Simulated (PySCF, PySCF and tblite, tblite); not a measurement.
# C7H10OS: conformers and averaged spectra, part 2 of 2

PySCF and tblite. Atoms count from 0.

## 5. Shieldings, conformer 2: KT2/6-31G*

What the job is given:

```
{"job": {"xc": "KT2", "basis": "6-31G*", "kind": "nmr", "pop": false}, "charge": 0, "multiplicity": 1}
C      2.974500    -1.700556     0.517476
C      2.009461    -1.092931     0.156277
C      0.829352    -0.356761    -0.263358
C     -0.419156    -1.231401    -0.085971
C     -1.669271    -0.534779    -0.585121
S     -2.047499     0.928318     0.488446
O     -3.097122     1.674886    -0.205742
C     -0.457030     1.788936     0.081375
C      0.716727     0.946402     0.539336
H      3.825097    -2.232459     0.823565
H      0.943148    -0.110530    -1.327242
H     -0.276767    -2.169735    -0.628796
H     -0.538743    -1.476421     0.972381
H     -1.572339    -0.177895    -1.609912
H     -2.539030    -1.188162    -0.522345
H     -0.447350     1.977798    -0.991570
H     -0.487787     2.743997     0.605057
H      1.644777     1.513948     0.429550
H      0.599228     0.706595     1.599130
```

Output:

```text
coarse grid: 16512 points
cycle   1  E = -755.0283067522  dE =  1.385e+00  |g| = 1.046e+00  |ddm| = 4.581e+00
cycle   2  E = -752.5064667602  dE =  2.522e+00  |g| = 3.149e+00  |ddm| = 8.481e+00
cycle   3  E = -755.1781474336  dE = -2.672e+00  |g| = 5.864e-01  |ddm| = 8.054e+00
cycle   4  E = -755.2566189397  dE = -7.847e-02  |g| = 2.754e-01  |ddm| = 1.212e+00
cycle   5  E = -755.2707145221  dE = -1.410e-02  |g| = 1.452e-01  |ddm| = 4.473e-01
cycle   6  E = -755.2754762425  dE = -4.762e-03  |g| = 6.142e-02  |ddm| = 1.850e-01
cycle   7  E = -755.2764223082  dE = -9.461e-04  |g| = 1.494e-02  |ddm| = 7.270e-02
cycle   8  E = -755.2764820875  dE = -5.978e-05  |g| = 3.525e-03  |ddm| = 2.514e-02
cycle   9  E = -755.2764847601  dE = -2.673e-06  |g| = 1.031e-03  |ddm| = 5.696e-03
final grid: 155136 points
cycle  10  E = -755.1072273690  dE = -1.413e-04  |g| = 1.607e-02  |ddm| = 1.098e-01
cycle  11  E = -755.1070896371  dE =  1.377e-04  |g| = 2.984e-02  |ddm| = 4.989e-02
cycle  12  E = -755.1072759381  dE = -1.863e-04  |g| = 6.922e-03  |ddm| = 4.075e-02
cycle  13  E = -755.1072874276  dE = -1.149e-05  |g| = 9.962e-04  |ddm| = 1.091e-02
cycle  14  E = -755.1072876884  dE = -2.609e-07  |g| = 1.954e-04  |ddm| = 1.673e-03
cycle  15  E = -755.1072876986  dE = -1.021e-08  |g| = 6.271e-05  |ddm| = 3.989e-04
cycle  16  E = -755.1072876993  dE = -6.189e-10  |g| = 3.960e-05  |ddm| = 1.259e-04
cycle  17  E = -755.1072876996  dE = -3.936e-10  |g| = 8.058e-06  |ddm| = 4.385e-05
converged SCF energy = -755.1072876996

GIAO shielding tensors (ppm)
atom      isotropic    diamagn.    paramagn.     s11        s22        s33       span
  0 C      135.957     281.439    -145.482     77.026     79.533    251.311    174.285
  1 C      123.291     238.548    -115.257     33.658     42.169    294.044    260.386
  2 C      163.443     251.477     -88.034    158.262    159.826    172.239     13.977
  3 C      162.684     246.957     -84.272    147.513    157.952    182.587     35.074
  4 C      137.400     253.392    -115.992    108.957    134.646    168.596     59.639
  5 S      231.857    1048.649    -816.793     55.402    103.052    537.116    481.715
  6 O      261.009     388.068    -127.059     69.030    300.333    413.664    344.634
  7 C      137.418     253.403    -115.985    108.999    134.670    168.586     59.587
  8 C      162.699     246.956     -84.257    147.541    157.955    182.601     35.060
  9 H       31.042      32.910      -1.868     26.185     26.290     40.651     14.467
 10 H       29.655      30.396      -0.741     25.649     29.972     33.343      7.694
 11 H       29.972      29.492       0.479     24.565     29.710     35.640     11.075
 12 H       30.429      30.154       0.275     27.153     30.245     33.889      6.736
 13 H       29.922      31.426      -1.504     27.661     28.965     33.140      5.480
 14 H       29.358      29.840      -0.482     26.131     28.255     33.688      7.557
 15 H       29.922      31.428      -1.505     27.661     28.966     33.140      5.479
 16 H       29.358      29.840      -0.482     26.130     28.254     33.691      7.561
 17 H       29.972      29.490       0.483     24.564     29.710     35.643     11.078
 18 H       30.430      30.152       0.278     27.156     30.243     33.890      6.733
```

Run time: 35 s. Hardware: 1 thread of Arm Neoverse V2, shared host.

Key values: HOMO -5.12 eV, LUMO 0.01 eV; dipole 3.22 D.

## 6. Single-point energy, conformer 2: PBE0/def2-SVP

The job, as its differences from that of step 5:

```diff
@@ -1,2 +1,2 @@
-{"job": {"xc": "KT2", "basis": "6-31G*", "kind": "nmr", "pop": false}, "charge": 0, "multiplicity": 1}
+{"job": {"xc": "PBE0", "basis": "def2-SVP", "kind": "sp"}, "charge": 0, "multiplicity": 1}
 C      2.974500    -1.700556     0.517476
```

Output:

```text
coarse grid: 16512 points
cycle   1  E = -744.8633173279  dE =  1.512e+00  |g| = 9.044e-01  |ddm| = 4.897e+00
cycle   2  E = -744.0814897509  dE =  7.818e-01  |g| = 2.116e+00  |ddm| = 5.917e+00
cycle   3  E = -745.0215438841  dE = -9.401e-01  |g| = 2.494e-01  |ddm| = 4.919e+00
cycle   4  E = -745.0349046911  dE = -1.336e-02  |g| = 1.146e-01  |ddm| = 4.755e-01
cycle   5  E = -745.0379574181  dE = -3.053e-03  |g| = 3.720e-02  |ddm| = 1.711e-01
cycle   6  E = -745.0382628229  dE = -3.054e-04  |g| = 1.494e-02  |ddm| = 5.140e-02
cycle   7  E = -745.0383167994  dE = -5.398e-05  |g| = 3.496e-03  |ddm| = 1.642e-02
cycle   8  E = -745.0383200233  dE = -3.224e-06  |g| = 4.601e-04  |ddm| = 5.261e-03
final grid: 155136 points
cycle   9  E = -745.1341162177  dE = -4.252e-05  |g| = 1.042e-02  |ddm| = 5.171e-02
cycle  10  E = -745.1340708292  dE =  4.539e-05  |g| = 1.741e-02  |ddm| = 3.896e-02
cycle  11  E = -745.1341418000  dE = -7.097e-05  |g| = 2.981e-03  |ddm| = 2.911e-02
cycle  12  E = -745.1341436957  dE = -1.896e-06  |g| = 4.491e-04  |ddm| = 4.316e-03
cycle  13  E = -745.1341437359  dE = -4.020e-08  |g| = 2.067e-04  |ddm| = 7.731e-04
cycle  14  E = -745.1341437449  dE = -8.976e-09  |g| = 8.938e-05  |ddm| = 2.695e-04
cycle  15  E = -745.1341437468  dE = -1.934e-09  |g| = 1.503e-05  |ddm| = 1.100e-04
cycle  16  E = -745.1341437469  dE = -6.116e-11  |g| = 2.547e-06  |ddm| = 3.560e-05
converged SCF energy = -745.1341437469
```

Wall time 16 s (1 thread of Arm Neoverse V2, shared host).

This run: HOMO -6.46 eV, LUMO 0.90 eV; dipole 3.48 D.

## 7. Boltzmann average: properties at KT2/6-31G*

What the job is given:

```
{"job": {"study": "conf", "smiles": "C#C[C@H]1CC[S@](=O)CC1", "search": {"seed": 6983, "n_embed": 60, "ff_keep": 14, "window": 3.0, "nmax": 10, "temps": [150, 200, 250, 298.15, 400], "t_ref": 298.15, "order": 0.0005}, "level": {"nmr": {"xc": "KT2", "basis": "6-31G*"}, "sp": {"xc": "PBE0", "basis": "def2-SVP"}}, "kind": "conf"}, "charge": 0, "multiplicity": 1}
C      2.717792     0.336804     0.841453
C      1.829378     0.200517     0.051179
C      0.727446     0.033991    -0.880930
C      0.011740    -1.303861    -0.643864
C     -0.593526    -1.388806     0.741794
S     -1.980151    -0.166932     0.899212
O     -2.778723    -0.315693    -0.320563
C     -0.883649     1.299596     0.604079
C     -0.259095     1.205837    -0.772346
H      3.512528     0.457169     1.515646
H      1.144411     0.026937    -1.895927
H     -0.795772    -1.406286    -1.374072
H      0.714770    -2.127592    -0.791568
H     -1.030607    -2.371057     0.917695
H      0.124847    -1.162219     1.526735
H     -1.521560     2.179012     0.684461
H     -0.141982     1.311240     1.399847
H     -1.062035     1.059702    -1.500121
H      0.254385     2.140892    -1.010175
```

Output:

```text
conformer  sym    E(xTB)   E(DFT)   G(298.15 K)  weight  dipole/D
    1     Cs      0.000    0.000    0.000   0.9993    3.023
    2     Cs      1.377    4.694    4.325   0.0007    3.479

mean shielding (ppm) by class
class atoms           150 K      200 K      250 K   298.15 K      400 K
  0 C  0            134.746    134.746    134.746    134.746    134.751
  1 C  1            125.103    125.103    125.103    125.102    125.095
  2 C  2            166.123    166.123    166.122    166.121     166.11
  3 C  3,8          172.604    172.604    172.603    172.597    172.556
  4 C  4,7          148.538    148.538    148.536    148.531    148.484
  5 S  5            279.552    279.551    279.545     279.52    279.321
  6 O  6            303.099    303.098    303.092     303.07    302.895
  7 H  9             30.919     30.919     30.919     30.919     30.919
  8 H  10            29.278     29.278     29.278     29.278      29.28
  9 H  11,17         29.168     29.168     29.168     29.168     29.171
 10 H  12,18         30.701     30.701     30.701     30.701       30.7
 11 H  13,15          30.08      30.08      30.08      30.08     30.079
 12 H  14,16         29.294     29.294     29.294     29.294     29.295
```

The search (ETKDG, MMFF94s, GFN2-xTB) embedded 60 structures, kept 4 distinct ones after the force field and 3 after xTB; 2 were carried on (window 3.0 kcal/mol at the search's own energies). Energies: PBE0/def2-SVP with D3(BJ).

Conformer by conformer (298 K):

```
no.  group  mirror pair  ΔE xTB  ΔE DFT    ΔG  weight (%)  μ (D)     A, B, C (GHz)
  1     Cs           no    0.00    0.00  0.00        99.9   3.02  2.67, 1.07, 1.01
  2     Cs           no    1.38    4.69  4.33         0.1   3.48  3.83, 0.80, 0.71
```

Energies in kcal/mol. ΔG holds xTB vibrations and rotation, symmetry numbers and mirror pairs.

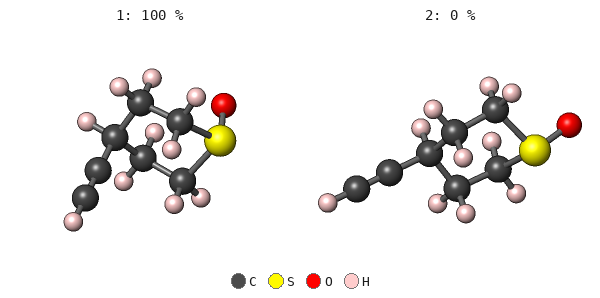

The conformers with their weights.

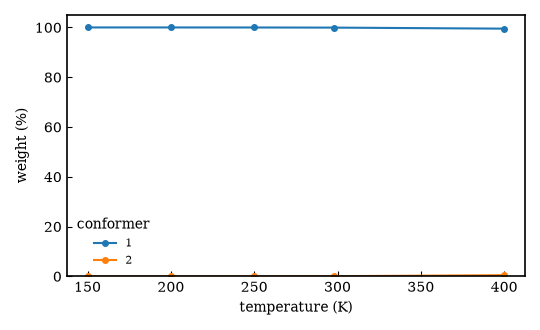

Weights against temperature.

Other ways of weighting, at the same temperature:

| scheme | 1 | 2 | mean μ (D) |
| --- | --- | --- | --- |
| DFT free energy | 100 | 0 | 3.02 |
| DFT energy, symmetry counted | 100 | 0 | 3.02 |
| DFT energy alone | 100 | 0 | 3.02 |
| xTB energy, symmetry counted | 91 | 9 | 3.06 |
| xTB free energy | 85 | 15 | 3.09 |
| lowest conformer only | 100 | 0 | 3.02 |
| equal weights | 50 | 50 | 3.25 |

Shifts against references run at the same level (¹³C TMS 194.6, ¹⁷O H2O 320.2, ¹H TMS 32.38 ppm of shielding), by class of atoms, at 298 K:

```
   atoms                           environment    no. 1    no. 2  average
      C1                         alkyne carbon     69.5     71.4     69.5
      C0                terminal alkyne carbon     59.9     58.7     59.9
  C4, C7                   sp3 CH2 bonded to S     46.1     57.2     46.1
      C2                    propargylic sp3 CH     28.5     31.2     28.5
  C3, C8                     sp3 CH2 in a ring     22.0     32.0     22.0
H11, H17      hydrogen on an sp3 CH2 in a ring     3.22     2.41     3.22
     H10      hydrogen on a propargylic sp3 CH     3.11     2.73     3.11
H14, H16    hydrogen on an sp3 CH2 bonded to S     3.09     3.03     3.09
H13, H15    hydrogen on an sp3 CH2 bonded to S     2.30     2.46     2.30
H12, H18      hydrogen on an sp3 CH2 in a ring     1.68     1.96     1.68
      H9  hydrogen on a terminal alkyne carbon     1.46     1.34     1.46
      S5                      sulfoxide sulfur  280 (σ)  232 (σ)  280 (σ)
      O6                            S=O oxygen     17.1     59.2     17.1
```

Effective distances for nuclear Overhauser effects, ⟨r⁻⁶⟩^(−1/6) over all pairs of two classes (Å): H11···H12 1.99; H13···H14 1.99; H10···H12 2.46; H10···H11 2.47; H12···H13 2.75; H11···H13 2.78; H12···H14 2.87; H11···H14 3.32.

## 8. Summary of results

The summary covers parts 1 to 2.

| quantity | value |
| --- | --- |
| conformers | 2; the first in weight is no. 1 (Cs), 100 % at 298 K |
| root-mean-square dipole | 3.02 D |
| averaged ¹³C shifts (KT2/6-31G*) | 69.5, 59.9, 46.1, 28.5, 22.0 ppm |
| averaged ¹H shifts (KT2/6-31G*) | 3.22, 3.11, 3.09, 2.30, 1.68, 1.46 ppm |

What this shows: At 298 K conformer 1 holds 100 % of the ensemble (100 % at 150 K, 100 % at 400 K).
